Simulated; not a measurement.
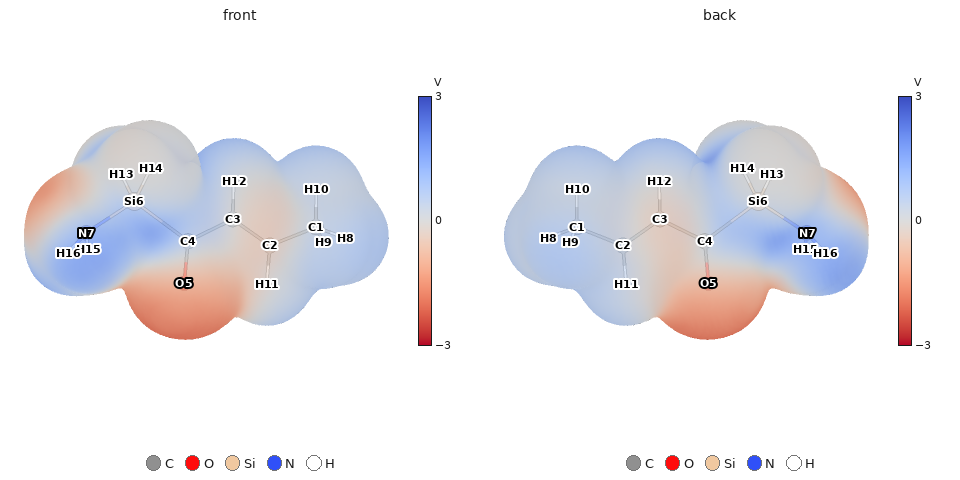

C₄H₉NOSi (SMILES CC=CC(=O)[SiH2]N). The molecular electrostatic potential painted on the density surface at 0.002 e/bohr³, seen from the front and from behind; the colour scale runs from red (negative) to blue (positive).

Theory: RHF/def2-SVP.

Input file:

```
crystal:
  periodic: [false, false, false]
  atoms:
    - { symbol: C, position_ang: [2.0602, -1.5186, 1.7403] }
    - { symbol: C, position_ang: [0.9319, -0.8884, 0.8694] }
    - { symbol: C, position_ang: [0.9157, 0.3909, 0.4386] }
    - { symbol: C, position_ang: [0.0098, 1.0773, -0.4001] }
    - { symbol: O, position_ang: [-0.97112, 0.59963, -0.92035] }
    - { symbol: Si, position_ang: [0.3109, 2.91922, -0.9562] }
    - { symbol: "N", position_ang: [-0.87437, 3.52178, -1.99423] }
    - { symbol: H, position_ang: [1.6207, -1.8178, 2.6612] }
    - { symbol: H, position_ang: [2.4802, -2.3035, 1.2561] }
    - { symbol: H, position_ang: [2.7979, -0.747, 1.9918] }
    - { symbol: H, position_ang: [0.1257, -1.5711, 0.6286] }
    - { symbol: H, position_ang: [1.7868, 1.0554, 0.7532] }
    - { symbol: H, position_ang: [1.59822, 3.11676, -1.69534] }
    - { symbol: H, position_ang: [0.32374, 3.81977, 0.20425] }
    - { symbol: H, position_ang: [-1.76236, 3.41501, -1.5547] }
    - { symbol: H, position_ang: [-0.91179, 2.88853, -2.83987] }
basis:
  gaussian: { orbitals: def2-SVP }
hamiltonian:
  xc: hf
relax:
  f_tol: 0.015
  max_steps: 40
output:
  orbitals: {}
```

Run with:

```sh
dft run input.yaml --threads 2 --pin off --max-ram 3072MiB --backend cpu --events-out ev --progress --plain --runs-dir out
```

The fields are those of the run's last geometry, not of the input's.

Describe the electrostatic potential map.

Answer. The most negative region (about −2.0 V) lies over O5, the most positive (about +1.6 V) over Si6, H15 and H16. O5 is a likely acceptor of a hydrogen bond.

Cost: the run behind this (16 atoms in its input) needed 20 s of wall time on 2 threads of Intel Xeon Platinum 8488C (Sapphire Rapids), with a peak memory of 0.42 GiB. The host was shared, so the time is rough. The program was a development build.
